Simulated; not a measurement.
## AlH₃O: molecular dynamics (part 1 of 2)

- system: AlH₃O
- method: RKS PBE0-D4/def2-mTZVP

It belongs to a series of runs on one base structure; here: dynamics from the start. Figures and captions count atoms from 1; the log counts them from 0 in places.

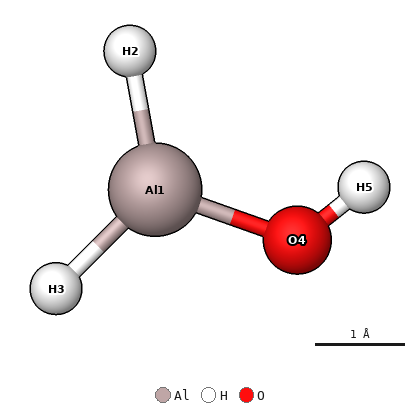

**Figure 1.** The input geometry (ball-and-stick view, seen on its broad side; atoms are numbered from 1 in the order of the input). Sticks mark near contacts. Bond lengths as drawn: Al–H 1.58 to 1.59 Å, Al–O 1.70 Å and H–O 0.96 Å.

## Input
```yaml
crystal:
  periodic: [false, false, false]
  atoms:
    - { symbol: Al, position_ang: [0.033185, -0.069984, -0.01538] }
    - { symbol: H, position_ang: [-0.071078, -0.070517, 1.568796] }
    - { symbol: H, position_ang: [1.364176, 0.185929, -0.826473] }
    - { symbol: O, position_ang: [-1.354968, -0.362403, -0.957235] }
    - { symbol: H, position_ang: [-2.213015, -0.529725, -0.561208] }
basis:
  gaussian: { orbitals: def2-mTZVP }
hamiltonian:
  xc: pbe0
  dispersion: d4
md:
  timestep: 0.5
  n_steps: 100
  ensemble: nvt_nose_hoover
  temperature: 700.0
  initial_velocities: maxwell_boltzmann
  seed: 49342
```

Launch command:
```bash
dft run input.yaml --threads 1 --pin off --max-ram 2048MiB --backend cpu --events-out ev --progress --plain --runs-dir out
```

## Output
```
Engine: dft, aarch64-unknown-linux-gnu
Functional definition: PBE0
  parameter a = 0.25
  parameter kappa = 0.804
  parameter beta = 0.06672455060314922
  exchange = (1 - a)*pbe_x(kappa = kappa, mu = beta*pi^2/3) + a*exact_x
  correlation = pbe_c(beta = beta)
549 factors; integrals over basis functions are off by at most 6.3e-4 eV
mean field evaluation 1: about -8683.7932 eV, gradient 5.7e1 eV
mean field evaluation 2: about -8663.0153 eV, gradient 1.1e2 eV
mean field evaluation 4: about -8689.1476 eV, gradient 1.0e0 eV
mean field evaluation 8: about -8689.1509 eV, gradient 5.8e-3 eV
mean field -8689.15092021 eV, -319.3204065998 hartree, gradient 4.1e-5 eV, S^2 0.000000; 0 other end points of the search recorded, 0 dependent functions left out
the calculation of the forces begins
reference -8689.15094833 eV, -319.3204076331 hartree; 12, 12 occupied and 43, 43 virtual orbitals, 549 factors
md step     0: t =     0.00 fs  T =   700.0 K  F+E_penalty+E_count = -8689.18981712 eV  E_kin = 0.271446 eV  conserved = -8688.91837113 eV  (21 SCF iters)
these checks for a lower state are left out or cut short: starts, cluster_reference, orbital_swaps, neighbouring_geometries, increment
549 factors; integrals over basis functions are off by at most 6.2e-4 eV
mean field evaluation 16: about -8689.1467 eV, gradient 2.6e-2 eV
mean field -8689.14665480 eV, -319.3202498489 hartree, gradient 2.6e-5 eV, S^2 0.000000; 0 other end points of the search recorded, 0 dependent functions left out
the calculation of the forces begins
reference -8689.14668290 eV, -319.3202508815 hartree; 12, 12 occupied and 43, 43 virtual orbitals, 549 factors
md step     1: t =     0.50 fs  T =   689.2 K  F+E_penalty+E_count = -8689.18551151 eV  E_kin = 0.267249 eV  conserved = -8688.91826270 eV  (22 SCF iters, 3 dispersion substeps)
[... from here on the SCF iterations and repeated set-up lines of each step are left out, up to the last step ...]
md step     2: t =     1.00 fs  T =   659.6 K  F+E_penalty+E_count = -8689.17387171 eV  E_kin = 0.255770 eV  conserved = -8688.91810240 eV  (22 SCF iters, 3 dispersion substeps)
md step     3: t =     1.50 fs  T =   617.0 K  F+E_penalty+E_count = -8689.15720223 eV  E_kin = 0.239250 eV  conserved = -8688.91795349 eV  (22 SCF iters, 3 dispersion substeps)
md step     4: t =     2.00 fs  T =   567.0 K  F+E_penalty+E_count = -8689.13772777 eV  E_kin = 0.219872 eV  conserved = -8688.91785921 eV  (22 SCF iters, 3 dispersion substeps)
md step     5: t =     2.50 fs  T =   513.5 K  F+E_penalty+E_count = -8689.11694015 eV  E_kin = 0.199128 eV  conserved = -8688.91781990 eV  (22 SCF iters, 3 dispersion substeps)
md step     6: t =     3.00 fs  T =   458.5 K  F+E_penalty+E_count = -8689.09556655 eV  E_kin = 0.177779 eV  conserved = -8688.91780131 eV  (22 SCF iters, 3 dispersion substeps)
md step     7: t =     3.50 fs  T =   403.1 K  F+E_penalty+E_count = -8689.07404971 eV  E_kin = 0.156307 eV  conserved = -8688.91776465 eV  (22 SCF iters, 3 dispersion substeps)
md step     8: t =     4.00 fs  T =   349.3 K  F+E_penalty+E_count = -8689.05310727 eV  E_kin = 0.135447 eV  conserved = -8688.91769309 eV  (22 SCF iters, 3 dispersion substeps)
md step     9: t =     4.50 fs  T =   300.2 K  F+E_penalty+E_count = -8689.03397270 eV  E_kin = 0.116418 eV  conserved = -8688.91759877 eV  (22 SCF iters, 3 dispersion substeps)
md step    10: t =     5.00 fs  T =   259.8 K  F+E_penalty+E_count = -8689.01820487 eV  E_kin = 0.100751 eV  conserved = -8688.91751191 eV  (22 SCF iters, 3 dispersion substeps)
md step    11: t =     5.50 fs  T =   231.6 K  F+E_penalty+E_count = -8689.00721874 eV  E_kin = 0.089827 eV  conserved = -8688.91746464 eV  (22 SCF iters, 3 dispersion substeps)
md step    12: t =     6.00 fs  T =   217.6 K  F+E_penalty+E_count = -8689.00178276 eV  E_kin = 0.084394 eV  conserved = -8688.91747847 eV  (22 SCF iters, 3 dispersion substeps)
md step    13: t =     6.50 fs  T =   217.2 K  F+E_penalty+E_count = -8689.00168333 eV  E_kin = 0.084234 eV  conserved = -8688.91755758 eV  (22 SCF iters, 3 dispersion substeps)
md step    14: t =     7.00 fs  T =   227.2 K  F+E_penalty+E_count = -8689.00566623 eV  E_kin = 0.088109 eV  conserved = -8688.91768747 eV  (22 SCF iters, 3 dispersion substeps)
md step    15: t =     7.50 fs  T =   242.4 K  F+E_penalty+E_count = -8689.01168128 eV  E_kin = 0.094001 eV  conserved = -8688.91783756 eV  (22 SCF iters, 3 dispersion substeps)
md step    16: t =     8.00 fs  T =   256.9 K  F+E_penalty+E_count = -8689.01738233 eV  E_kin = 0.099602 eV  conserved = -8688.91796879 eV  (22 SCF iters, 3 dispersion substeps)
md step    17: t =     8.50 fs  T =   265.4 K  F+E_penalty+E_count = -8689.02075170 eV  E_kin = 0.102929 eV  conserved = -8688.91804716 eV  (22 SCF iters, 3 dispersion substeps)
md step    18: t =     9.00 fs  T =   265.2 K  F+E_penalty+E_count = -8689.02063285 eV  E_kin = 0.102839 eV  conserved = -8688.91805895 eV  (22 SCF iters, 3 dispersion substeps)
md step    19: t =     9.50 fs  T =   255.9 K  F+E_penalty+E_count = -8689.01693453 eV  E_kin = 0.099223 eV  conserved = -8688.91801902 eV  (22 SCF iters, 3 dispersion substeps)
md step    20: t =    10.00 fs  T =   239.3 K  F+E_penalty+E_count = -8689.01039158 eV  E_kin = 0.092780 eV  conserved = -8688.91796180 eV  (22 SCF iters, 3 dispersion substeps)
md step    21: t =    10.50 fs  T =   217.9 K  F+E_penalty+E_count = -8689.00203174 eV  E_kin = 0.084509 eV  conserved = -8688.91791607 eV  (22 SCF iters, 3 dispersion substeps)
md step    22: t =    11.00 fs  T =   194.1 K  F+E_penalty+E_count = -8688.99273030 eV  E_kin = 0.075283 eV  conserved = -8688.91788193 eV  (22 SCF iters, 3 dispersion substeps)
md step    23: t =    11.50 fs  T =   169.8 K  F+E_penalty+E_count = -8688.98319026 eV  E_kin = 0.065832 eV  conserved = -8688.91783242 eV  (22 SCF iters, 3 dispersion substeps)
md step    24: t =    12.00 fs  T =   147.2 K  F+E_penalty+E_count = -8688.97432865 eV  E_kin = 0.057100 eV  conserved = -8688.91773970 eV  (22 SCF iters, 3 dispersion substeps)
md step    25: t =    12.50 fs  T =   130.6 K  F+E_penalty+E_count = -8688.96768454 eV  E_kin = 0.050626 eV  conserved = -8688.91760371 eV  (22 SCF iters, 3 dispersion substeps)
md step    26: t =    13.00 fs  T =   125.2 K  F+E_penalty+E_count = -8688.96542222 eV  E_kin = 0.048541 eV  conserved = -8688.91745987 eV  (22 SCF iters, 3 dispersion substeps)
md step    27: t =    13.50 fs  T =   136.8 K  F+E_penalty+E_count = -8688.96980315 eV  E_kin = 0.053056 eV  conserved = -8688.91736218 eV  (21 SCF iters, 3 dispersion substeps)
md step    28: t =    14.00 fs  T =   169.3 K  F+E_penalty+E_count = -8688.98236606 eV  E_kin = 0.065669 eV  conserved = -8688.91735640 eV  (22 SCF iters, 3 dispersion substeps)
md step    29: t =    14.50 fs  T =   223.0 K  F+E_penalty+E_count = -8689.00321546 eV  E_kin = 0.086476 eV  conserved = -8688.91745969 eV  (22 SCF iters, 3 dispersion substeps)
md step    30: t =    15.00 fs  T =   293.7 K  F+E_penalty+E_count = -8689.03073264 eV  E_kin = 0.113881 eV  conserved = -8688.91765545 eV  (22 SCF iters, 3 dispersion substeps)
md step    31: t =    15.50 fs  T =   373.5 K  F+E_penalty+E_count = -8689.06180649 eV  E_kin = 0.144821 eV  conserved = -8688.91790054 eV  (22 SCF iters, 3 dispersion substeps)
md step    32: t =    16.00 fs  T =   452.3 K  F+E_penalty+E_count = -8689.09248790 eV  E_kin = 0.175405 eV  conserved = -8688.91813863 eV  (22 SCF iters, 3 dispersion substeps)
md step    33: t =    16.50 fs  T =   520.4 K  F+E_penalty+E_count = -8689.11886995 eV  E_kin = 0.201782 eV  conserved = -8688.91831407 eV  (22 SCF iters, 3 dispersion substeps)
md step    34: t =    17.00 fs  T =   569.9 K  F+E_penalty+E_count = -8689.13796998 eV  E_kin = 0.221003 eV  conserved = -8688.91838616 eV  (22 SCF iters, 3 dispersion substeps)
md step    35: t =    17.50 fs  T =   597.4 K  F+E_penalty+E_count = -8689.14838220 eV  E_kin = 0.231668 eV  conserved = -8688.91834325 eV  (22 SCF iters, 3 dispersion substeps)
md step    36: t =    18.00 fs  T =   603.7 K  F+E_penalty+E_count = -8689.15047869 eV  E_kin = 0.234114 eV  conserved = -8688.91821142 eV  (22 SCF iters, 3 dispersion substeps)
md step    37: t =    18.50 fs  T =   593.2 K  F+E_penalty+E_count = -8689.14602946 eV  E_kin = 0.230047 eV  conserved = -8688.91804808 eV  (22 SCF iters, 3 dispersion substeps)
md step    38: t =    19.00 fs  T =   571.8 K  F+E_penalty+E_count = -8689.13735200 eV  E_kin = 0.221717 eV  conserved = -8688.91791494 eV  (22 SCF iters, 3 dispersion substeps)
md step    39: t =    19.50 fs  T =   544.2 K  F+E_penalty+E_count = -8689.12639731 eV  E_kin = 0.211041 eV  conserved = -8688.91784397 eV  (22 SCF iters, 3 dispersion substeps)
md step    40: t =    20.00 fs  T =   513.5 K  F+E_penalty+E_count = -8689.11427237 eV  E_kin = 0.199138 eV  conserved = -8688.91782180 eV  (22 SCF iters, 3 dispersion substeps)
md step    41: t =    20.50 fs  T =   480.9 K  F+E_penalty+E_count = -8689.10142288 eV  E_kin = 0.186494 eV  conserved = -8688.91780636 eV  (22 SCF iters, 3 dispersion substeps)
md step    42: t =    21.00 fs  T =   447.5 K  F+E_penalty+E_count = -8689.08823725 eV  E_kin = 0.173535 eV  conserved = -8688.91776053 eV  (22 SCF iters, 3 dispersion substeps)
md step    43: t =    21.50 fs  T =   415.5 K  F+E_penalty+E_count = -8689.07558166 eV  E_kin = 0.161135 eV  conserved = -8688.91767600 eV  (22 SCF iters, 3 dispersion substeps)
md step    44: t =    22.00 fs  T =   388.7 K  F+E_penalty+E_count = -8689.06490735 eV  E_kin = 0.150725 eV  conserved = -8688.91757462 eV  (22 SCF iters, 3 dispersion substeps)
md step    45: t =    22.50 fs  T =   371.2 K  F+E_penalty+E_count = -8689.05790005 eV  E_kin = 0.143956 eV  conserved = -8688.91749352 eV  (22 SCF iters, 3 dispersion substeps)
md step    46: t =    23.00 fs  T =   366.5 K  F+E_penalty+E_count = -8689.05588988 eV  E_kin = 0.142128 eV  conserved = -8688.91746744 eV  (22 SCF iters, 3 dispersion substeps)
md step    47: t =    23.50 fs  T =   375.6 K  F+E_penalty+E_count = -8689.05929896 eV  E_kin = 0.145649 eV  conserved = -8688.91751542 eV  (22 SCF iters, 3 dispersion substeps)
md step    48: t =    24.00 fs  T =   396.5 K  F+E_penalty+E_count = -8689.06734013 eV  E_kin = 0.153743 eV  conserved = -8688.91763417 eV  (22 SCF iters, 3 dispersion substeps)
md step    49: t =    24.50 fs  T =   424.2 K  F+E_penalty+E_count = -8689.07807799 eV  E_kin = 0.164503 eV  conserved = -8688.91779716 eV  (22 SCF iters, 3 dispersion substeps)
md step    50: t =    25.00 fs  T =   452.1 K  F+E_penalty+E_count = -8689.08886475 eV  E_kin = 0.175327 eV  conserved = -8688.91796068 eV  (22 SCF iters, 3 dispersion substeps)
md step    51: t =    25.50 fs  T =   473.5 K  F+E_penalty+E_count = -8689.09704687 eV  E_kin = 0.183608 eV  conserved = -8688.91807830 eV  (22 SCF iters, 3 dispersion substeps)
md step    52: t =    26.00 fs  T =   483.4 K  F+E_penalty+E_count = -8689.10070286 eV  E_kin = 0.187447 eV  conserved = -8688.91812264 eV  (22 SCF iters, 3 dispersion substeps)
md step    53: t =    26.50 fs  T =   479.8 K  F+E_penalty+E_count = -8689.09907553 eV  E_kin = 0.186071 eV  conserved = -8688.91810262 eV  (22 SCF iters, 3 dispersion substeps)
md step    54: t =    27.00 fs  T =   463.4 K  F+E_penalty+E_count = -8689.09244404 eV  E_kin = 0.179712 eV  conserved = -8688.91805953 eV  (22 SCF iters, 3 dispersion substeps)
md step    55: t =    27.50 fs  T =   435.9 K  F+E_penalty+E_count = -8689.08151066 eV  E_kin = 0.169026 eV  conserved = -8688.91803505 eV  (22 SCF iters, 3 dispersion substeps)
md step    56: t =    28.00 fs  T =   398.4 K  F+E_penalty+E_count = -8689.06677979 eV  E_kin = 0.154506 eV  conserved = -8688.91803354 eV  (21 SCF iters, 3 dispersion substeps)
md step    57: t =    28.50 fs  T =   351.8 K  F+E_penalty+E_count = -8689.04847998 eV  E_kin = 0.136417 eV  conserved = -8688.91801435 eV  (22 SCF iters, 3 dispersion substeps)
md step    58: t =    29.00 fs  T =   297.4 K  F+E_penalty+E_count = -8689.02714145 eV  E_kin = 0.115337 eV  conserved = -8688.91792530 eV  (22 SCF iters, 3 dispersion substeps)
md step    59: t =    29.50 fs  T =   239.5 K  F+E_penalty+E_count = -8689.00434515 eV  E_kin = 0.092861 eV  conserved = -8688.91774858 eV  (22 SCF iters, 3 dispersion substeps)
md step    60: t =    30.00 fs  T =   185.2 K  F+E_penalty+E_count = -8688.98297230 eV  E_kin = 0.071832 eV  conserved = -8688.91752083 eV  (22 SCF iters, 3 dispersion substeps)
md step    61: t =    30.50 fs  T =   143.9 K  F+E_penalty+E_count = -8688.96664316 eV  E_kin = 0.055799 eV  conserved = -8688.91731708 eV  (22 SCF iters, 3 dispersion substeps)
md step    62: t =    31.00 fs  T =   123.5 K  F+E_penalty+E_count = -8688.95857330 eV  E_kin = 0.047909 eV  conserved = -8688.91721394 eV  (23 SCF iters, 3 dispersion substeps)
md step    63: t =    31.50 fs  T =   128.3 K  F+E_penalty+E_count = -8688.96039260 eV  E_kin = 0.049762 eV  conserved = -8688.91725601 eV  (23 SCF iters, 3 dispersion substeps)
md step    64: t =    32.00 fs  T =   156.6 K  F+E_penalty+E_count = -8688.97144590 eV  E_kin = 0.060719 eV  conserved = -8688.91743884 eV  (22 SCF iters, 3 dispersion substeps)
md step    65: t =    32.50 fs  T =   201.1 K  F+E_penalty+E_count = -8688.98884969 eV  E_kin = 0.077963 eV  conserved = -8688.91771107 eV  (21 SCF iters, 3 dispersion substeps)
md step    66: t =    33.00 fs  T =   250.8 K  F+E_penalty+E_count = -8689.00828468 eV  E_kin = 0.097263 eV  conserved = -8688.91799145 eV  (22 SCF iters, 3 dispersion substeps)
md step    67: t =    33.50 fs  T =   294.5 K  F+E_penalty+E_count = -8689.02526335 eV  E_kin = 0.114217 eV  conserved = -8688.91819562 eV  (22 SCF iters, 3 dispersion substeps)
md step    68: t =    34.00 fs  T =   323.7 K  F+E_penalty+E_count = -8689.03644946 eV  E_kin = 0.125538 eV  conserved = -8688.91826724 eV  (22 SCF iters, 3 dispersion substeps)
md step    69: t =    34.50 fs  T =   335.0 K  F+E_penalty+E_count = -8689.04053651 eV  E_kin = 0.129912 eV  conserved = -8688.91820448 eV  (21 SCF iters, 3 dispersion substeps)
md step    70: t =    35.00 fs  T =   330.2 K  F+E_penalty+E_count = -8689.03828313 eV  E_kin = 0.128029 eV  conserved = -8688.91806413 eV  (22 SCF iters, 3 dispersion substeps)
md step    71: t =    35.50 fs  T =   314.0 K  F+E_penalty+E_count = -8689.03165831 eV  E_kin = 0.121764 eV  conserved = -8688.91793013 eV  (21 SCF iters, 3 dispersion substeps)
md step    72: t =    36.00 fs  T =   291.3 K  F+E_penalty+E_count = -8689.02258184 eV  E_kin = 0.112975 eV  conserved = -8688.91785983 eV  (21 SCF iters, 3 dispersion substeps)
md step    73: t =    36.50 fs  T =   264.8 K  F+E_penalty+E_count = -8689.01206168 eV  E_kin = 0.102668 eV  conserved = -8688.91784872 eV  (22 SCF iters, 3 dispersion substeps)
md step    74: t =    37.00 fs  T =   234.8 K  F+E_penalty+E_count = -8689.00024739 eV  E_kin = 0.091043 eV  conserved = -8688.91784451 eV  (22 SCF iters, 3 dispersion substeps)
md step    75: t =    37.50 fs  T =   201.7 K  F+E_penalty+E_count = -8688.98720125 eV  E_kin = 0.078211 eV  conserved = -8688.91779463 eV  (22 SCF iters, 3 dispersion substeps)
md step    76: t =    38.00 fs  T =   167.5 K  F+E_penalty+E_count = -8688.97369045 eV  E_kin = 0.064952 eV  conserved = -8688.91768443 eV  (22 SCF iters, 3 dispersion substeps)
md step    77: t =    38.50 fs  T =   136.5 K  F+E_penalty+E_count = -8688.96142058 eV  E_kin = 0.052945 eV  conserved = -8688.91754138 eV  (22 SCF iters, 3 dispersion substeps)
md step    78: t =    39.00 fs  T =   114.4 K  F+E_penalty+E_count = -8688.95262205 eV  E_kin = 0.044374 eV  conserved = -8688.91741428 eV  (22 SCF iters, 3 dispersion substeps)
md step    79: t =    39.50 fs  T =   106.2 K  F+E_penalty+E_count = -8688.94929112 eV  E_kin = 0.041200 eV  conserved = -8688.91734789 eV  (22 SCF iters, 3 dispersion substeps)
md step    80: t =    40.00 fs  T =   114.7 K  F+E_penalty+E_count = -8688.95247933 eV  E_kin = 0.044464 eV  conserved = -8688.91736565 eV  (21 SCF iters, 3 dispersion substeps)
md step    81: t =    40.50 fs  T =   139.0 K  F+E_penalty+E_count = -8688.96191504 eV  E_kin = 0.053911 eV  conserved = -8688.91746225 eV  (22 SCF iters, 3 dispersion substeps)
md step    82: t =    41.00 fs  T =   175.5 K  F+E_penalty+E_count = -8688.97608277 eV  E_kin = 0.068073 eV  conserved = -8688.91760536 eV  (22 SCF iters, 3 dispersion substeps)
md step    83: t =    41.50 fs  T =   218.6 K  F+E_penalty+E_count = -8688.99273588 eV  E_kin = 0.084761 eV  conserved = -8688.91774590 eV  (22 SCF iters, 3 dispersion substeps)
md step    84: t =    42.00 fs  T =   262.6 K  F+E_penalty+E_count = -8689.00966745 eV  E_kin = 0.101818 eV  conserved = -8688.91783883 eV  (21 SCF iters, 3 dispersion substeps)
md step    85: t =    42.50 fs  T =   303.7 K  F+E_penalty+E_count = -8689.02540663 eV  E_kin = 0.117787 eV  conserved = -8688.91786917 eV  (21 SCF iters, 3 dispersion substeps)
md step    86: t =    43.00 fs  T =   340.7 K  F+E_penalty+E_count = -8689.03944530 eV  E_kin = 0.132129 eV  conserved = -8688.91786631 eV  (21 SCF iters, 3 dispersion substeps)
md step    87: t =    43.50 fs  T =   373.4 K  F+E_penalty+E_count = -8689.05179312 eV  E_kin = 0.144792 eV  conserved = -8688.91788789 eV  (21 SCF iters, 3 dispersion substeps)
md step    88: t =    44.00 fs  T =   400.8 K  F+E_penalty+E_count = -8689.06212350 eV  E_kin = 0.155405 eV  conserved = -8688.91797392 eV  (22 SCF iters, 3 dispersion substeps)
md step    89: t =    44.50 fs  T =   419.7 K  F+E_penalty+E_count = -8689.06919226 eV  E_kin = 0.162737 eV  conserved = -8688.91810653 eV  (22 SCF iters, 3 dispersion substeps)
md step    90: t =    45.00 fs  T =   425.4 K  F+E_penalty+E_count = -8689.07111357 eV  E_kin = 0.164963 eV  conserved = -8688.91821404 eV  (22 SCF iters, 3 dispersion substeps)
md step    91: t =    45.50 fs  T =   414.4 K  F+E_penalty+E_count = -8689.06642882 eV  E_kin = 0.160687 eV  conserved = -8688.91821830 eV  (22 SCF iters, 3 dispersion substeps)
md step    92: t =    46.00 fs  T =   387.0 K  F+E_penalty+E_count = -8689.05527486 eV  E_kin = 0.150065 eV  conserved = -8688.91808476 eV  (21 SCF iters, 3 dispersion substeps)
md step    93: t =    46.50 fs  T =   348.9 K  F+E_penalty+E_count = -8689.03990384 eV  E_kin = 0.135308 eV  conserved = -8688.91784036 eV  (21 SCF iters, 3 dispersion substeps)
md step    94: t =    47.00 fs  T =   310.2 K  F+E_penalty+E_count = -8689.02426455 eV  E_kin = 0.120285 eV  conserved = -8688.91755825 eV  (22 SCF iters, 3 dispersion substeps)
md step    95: t =    47.50 fs  T =   282.2 K  F+E_penalty+E_count = -8689.01286398 eV  E_kin = 0.109421 eV  conserved = -8688.91732654 eV  (22 SCF iters, 3 dispersion substeps)
md step    96: t =    48.00 fs  T =   274.2 K  F+E_penalty+E_count = -8689.00938949 eV  E_kin = 0.106347 eV  conserved = -8688.91721690 eV  (21 SCF iters, 3 dispersion substeps)
md step    97: t =    48.50 fs  T =   290.9 K  F+E_penalty+E_count = -8689.01558616 eV  E_kin = 0.112798 eV  conserved = -8688.91726109 eV  (22 SCF iters, 3 dispersion substeps)
md step    98: t =    49.00 fs  T =   330.4 K  F+E_penalty+E_count = -8689.03075972 eV  E_kin = 0.128125 eV  conserved = -8688.91744009 eV  (22 SCF iters, 3 dispersion substeps)
md step    99: t =    49.50 fs  T =   385.7 K  F+E_penalty+E_count = -8689.05207010 eV  E_kin = 0.149573 eV  conserved = -8688.91769036 eV  (22 SCF iters, 3 dispersion substeps)
these checks for a lower state are left out or cut short: starts, cluster_reference, orbital_swaps, neighbouring_geometries, increment
549 factors; integrals over basis functions are off by at most 6.4e-4 eV
mean field -8689.03639657 eV, -319.3161979336 hartree, gradient 1.8e-5 eV, S^2 0.000000; 0 other end points of the search recorded, 0 dependent functions left out
the calculation of the forces begins
reference -8689.03642475 eV, -319.3161989692 hartree; 12, 12 occupied and 43, 43 virtual orbitals, 549 factors
549 factors; integrals over basis functions are off by at most 6.4e-4 eV
mean field evaluation 576: about -8665.4390 eV, gradient 1.1e2 eV
mean field -8689.03639657 eV, -319.3161979336 hartree, gradient 1.8e-5 eV, S^2 0.000000; 1 other end points of the search recorded, 0 dependent functions left out
the calculation of the forces begins
reference -8689.03642475 eV, -319.3161989692 hartree; 12, 12 occupied and 43, 43 virtual orbitals, 549 factors
md step   100: t =    50.00 fs  T =   446.7 K  F+E_penalty+E_count = -8689.07551387 eV  E_kin = 0.173234 eV  conserved = -8688.91792805 eV  (22 SCF iters, 3 dispersion substeps)
```

Timing: the PBE0-D4/def2-mTZVP dynamics run behind this (5 atoms in its input) needed 87 s (wall time) on one thread of Arm Neoverse V2, with a peak memory of 0.093 GiB. The host was shared, so the time is rough. The program was a development build.
